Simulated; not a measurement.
# Charge states of V_Mg–H in MgS

A Mg vacancy with one hydrogen atom (V_Mg–H) in MgS (F4̄3m), in a supercell of 54 atoms. The energies are PBEsol results of an electronic-structure code. Formation energies are given with chemical potentials of the pure elements. For Mg that is the Mg-rich limit. Other conditions shift all charge states alike, by an amount that depends on the compounds of H too. Each straight piece belongs to one charge state, whose charge is the slope; dots mark the transition levels.

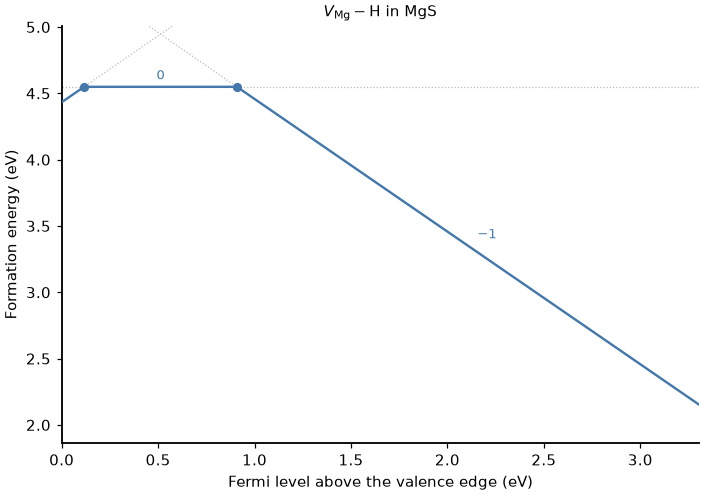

As the Fermi level rises through the gap, the lowest state goes +1 → 0 → −1. The transition levels are ε(+1/0) = 0.12 eV and ε(0/−1) = 0.91 eV above the valence edge. ε(+1/0) lies so close to a band edge that a cell of 54 atoms can't tell it from a shallow level.

Charge states from +1 to −1 were run. Charged states carry corrections for the periodic images and the potential's zero, of up to 0.44 eV. PBEsol gives a gap of 3.31 eV, probably less than the measured one, and it can misplace deep levels by an eV or more. The chemical potential of H is that of the pure element; where a compound with the host's elements holds it more firmly, the true limit is lower, which raises all these energies alike and leaves the levels alone. The host's structure is taken as given; whether MgS has it at room conditions isn't tested.

Unless a measurement is named, the values are calculated.

Measured cost of this study's runs, whether or not they are used above, all on 4 threads of Arm Neoverse V2, shared host:

| run | level | formula | atoms | charge | k-mesh | cutoff | runs | wall time |
| --- | --- | --- | --- | --- | --- | --- | --- | --- |
| cell relaxation | PBEsol | MgS | 2 | 0 | 9×9×9 | 420 eV | 1 | 0.89 s |
| DFPT phonons | PBEsol | MgS | 2 | 0 | 7×7×7 | 420 eV | 1 | 8.6 s |
| relaxation of atoms | PBEsol | Mg26HS27 | 54 | -1 to +1 | 1×1×1 | 420 eV | 2 | 55 s to 1.8 min each |
| relaxation of atoms | PBEsol, spin-polarised | Mg26HS27 | 54 | -1 to +1 | 1×1×1 | 420 eV | 3 | 3 to 4.1 min each |
| relaxation of atoms | PBEsol | MgS | 2 | 0 | 3×3×3 | 420 eV | 1 | 0.53 s |
| SCF, from a saved state | PBEsol | Mg26HS27 | 54 | -1 to +1 | 1×1×1 | 420 eV | 2 | 14 to 17 s each |
| SCF and fields at the nuclei, from a saved state | PBEsol, spin-polarised | Mg26HS27 | 54 | -1 to +1 | 1×1×1 | 420 eV | 3 | 26 to 40 s each |
| SCF and bands | PBEsol | MgS | 2 | 0 | 3×3×3 | 420 eV | 1 | 1.7 s |
| place-levels (post-processing) | PBEsol | Mg26HS27 | 54 | 0 | – | – | 1 | 0.25 s |

Each time is that of one step. Some steps read the files of earlier runs, which need not all be listed here.
